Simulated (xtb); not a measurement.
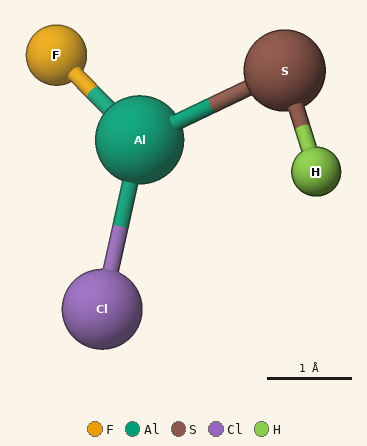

*The structure (ball-and-stick view, seen at a tilt). Sticks mark near contacts.*

Bond lengths as drawn: Al–Cl 2.08 Å, Al–F 1.64 Å, Al–S 2.16 Å and H–S 1.35 Å.

**Polarizability calculation of AlHSClF**

System: AlHSClF, SMILES [F][Al]([SH])[Cl].
Method: PTB (xtb 6.7.1 later snapshot).

The geometry comes from this level: PBE0-D4/def2-TZVP.

### The input (geom.xyz)
```
5
AlClFHS
F     -1.074800    -1.532300     1.120000
Al    -0.434500    -0.368700     0.162600
S      1.608200     0.228100     0.503500
Cl    -1.607500     0.476200    -1.328000
H      1.558300     1.123100    -0.499600
```

Machine: 1 thread of Arm Neoverse V1, 24 GiB of memory available, shared host.

Launch command:
```bash
xtb --ptb --alpha -c 0 -- geom.xyz > xtb.out
```

### Output
```
* xtb version 6.7.1
   ID    Z sym.   atoms
    1    9 F      1
    2   13 Al     2
    3   16 S      3
    4   17 Cl     4
    5    1 H      5

           -------------------------------------------------
          |                Calculation Setup                |
           -------------------------------------------------

          program call               : xtb --ptb --alpha -c 0 -- geom.xyz
          coordinate file            : geom.xyz
          omp threads                :                     1

           -------------------------------------------------
          |                      P T B                      |
           -------------------------------------------------

                              @@@ @

          ...................................................
          :                      SETUP                      :
          :.................................................:
          :  # atomic orbitals                  57          :
          :  # shells                           23          :
          :  # electrons                        24          :
          :  # open shells                       0          :
          :  max. iterations                     2          :
          :  Hamiltonian                       PTB          :
          :  PC potential                    false          :
          :  electronic temp.          300.0000000     K    :
          :  -> integral cutoff          0.2500000E+02      :
          :  verbosity level                     2          :
          ...................................................

          --- Calculation progress: ---
              1st iteration...
              2nd iteration...
          --- Two-step SCF done. ---

           -------------------------------------------------
          |                Property Printout                |
           -------------------------------------------------

    * Orbital Energies and Occupations

         #    Occupation            Energy/Eh            Energy/eV
      -------------------------------------------------------------
         1        2.0000           -1.3460080             -36.6267
         2        2.0000           -1.0058113             -27.3695
         3        2.0000           -0.8141015             -22.1528
         4        2.0000           -0.6913273             -18.8120
         5        2.0000           -0.5785722             -15.7437
         6        2.0000           -0.5703411             -15.5198
         7        2.0000           -0.5316841             -14.4679
         8        2.0000           -0.4804370             -13.0734
         9        2.0000           -0.4631240             -12.6022
        10        2.0000           -0.4593404             -12.4993
        11        2.0000           -0.4213475             -11.4654
        12        2.0000           -0.3614276              -9.8349 (HOMO)
        13                          0.1072552               2.9186 (LUMO)
        14                          0.1129950               3.0748
        15                          0.1244791               3.3872
        16                          0.1573922               4.2829
        17                          0.2006063               5.4588
        18                          0.2231835               6.0731
        19                          0.2307790               6.2798
        20                          0.2308610               6.2820
        21                          0.2396808               6.5220
        22                          0.2883892               7.8475
        23                          0.3294881               8.9658
       ...                                ...                  ...
        57                         71.0875556            1934.3908
      -------------------------------------------------------------
                  HL-Gap            0.4686828 Eh           12.7535 eV
             Fermi-level            0.0000000 Eh            0.0000 eV

    * Atomic partial charges (q)     Shell populations (p)
    ------------------------------------------------------------------------------------
      #  sym   q                     1          2          3          4          5
    ------------------------------------------------------------------------------------
      1  F    -0.29928               1.29920    0.47630    3.95626    1.56034    0.00718
      2  Al    0.43549               0.48977    0.12170    0.95904    0.27073    0.72325
      3  S     0.02167               1.11365    0.41440    3.29600    1.07068    0.08359
      4  Cl   -0.11373               1.29572    0.50467    4.07188    1.21974    0.02171
      5  H    -0.04416               0.66717    0.15536    0.22163
    ------------------------------------------------------------------------------------
      total:   0.00000

Wiberg/Mayer (AO) data.
largest (>0.10) Wiberg bond orders for each atom

 ---------------------------------------------------------------------------
     #   Z sym  total        # sym  WBO       # sym  WBO       # sym  WBO
 ---------------------------------------------------------------------------
     1   9      1.147 --     2      1.061
     2  13      3.227 --     3      1.147     1      1.061     4      0.989
     3  16      2.283 --     2      1.147     5      1.040
     4  17      1.094 --     2      0.989
     5   1      1.087 --     3      1.040
 ---------------------------------------------------------------------------

Topologies differ in total number of bonds
Writing topology from bond orders to xtbtopo.mol

 --------------------------------------
    Molecular dipole moment (a.u.)
    X        Y        Z
 --------------------------------------
    0.2365   0.3840  -0.3044
 --------------------------------------
    Total dipole moment (a.u. / Debye):
    0.5441   1.3830

 --------------------------------------
    Molecular quadrupole tensor: (a.u.)
         X         Y         Z
    X   -2.6408
    Y   -1.8523    1.8241
    Z   -4.1007    5.6844    0.8166

 --------------------------------------
    Numerical polarizability tensor: (a.u.)
         X         Y         Z
    X   53.3900    2.5406    6.9871
    Y    2.5406   40.5417   -6.8091
    Z    6.9871   -6.8091   43.9493
 --------------------------------------
    Total isotropic dipole polarizability (a.u. / Å³):
   45.9604   6.8106

------------------------------------------------------------------------
------------------------------------------------------------------------
 total:
 *  cpu-time:     0 d,  0 h,  0 min,  0.017 sec
 * ratio c/w:     0.959 speedup
 SCF:
 *  cpu-time:     0 d,  0 h,  0 min,  0.016 sec
 * ratio c/w:     0.978 speedup
```

### Standard error
```
normal termination of xtb
```

### Summary

```csv
quantity,value
outcome,converged
electrons treated,24
HOMO,−9.83 eV
LUMO,2.92 eV
dipole moment,1.38 D
peak memory,0.072 GiB
```
